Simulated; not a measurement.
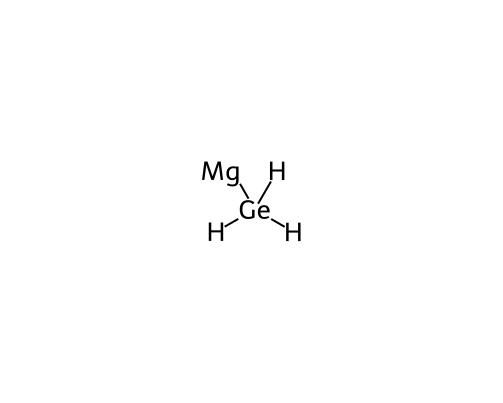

The picture comes from a calculation with the program.

2D structure. Charge 0, doublet.

### Write the SMILES.

[Mg][GeH3]

### What is the molecular formula?

GeH3Mg.

### An optimisation with PBE0-D4/def2-TZVP gave a structure of which point group?

C3v.

Cost: the PBE0-D4/def2-TZVP relaxation behind this (5 atoms in its input) needed 27 s of wall time on 2 threads of Arm Neoverse V1. The host was shared, and the program was a development build.
